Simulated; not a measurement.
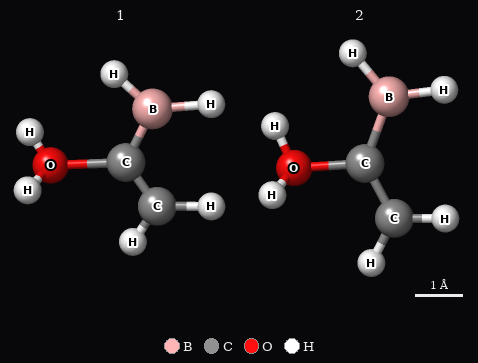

Two geometries of C2H6BO (charge +1), drawn at one scale. One is the start of a relaxation, the other its converged end. The picture is a ball-and-stick view, seen face on.

Computed with RKS PBE-D4/def2-SVP. Set-up: force threshold 0.03 eV/Å; at most 250 steps.

Q: Which one is relaxed?

A: Structure 2 is the relaxed one. The largest move after the best rigid fit is that of an H atom, 0.46 Å. By element the largest moves are H 0.46 Å, B 0.27 Å, C 0.26 Å, O 0.11 Å. Near-neighbour distances that change, for instance: B–C 2.111 → 2.638 Å, B–C 1.299 → 1.541 Å, C–C 1.160 → 1.342 Å, C–H 0.949 → 1.103 Å. Bond angles that change, for instance: C–B–H 105.4° → 119.8°, C–C–H 110.5° → 124.9°, B–C–C 118.3° → 132.2°. Over 14 accepted moves (17 points after the start) the energy falls by 5.309 eV. The largest force component goes from 15 to 0.03 eV/Å. The line search rejected the trial steps at points 5, 10, 14 of the run, counted from 0. The forces were under the threshold at step 9 (counted from 0), but the run went on from there. The run took 18 s on 2 threads of AMD EPYC 7B13 (shared host).
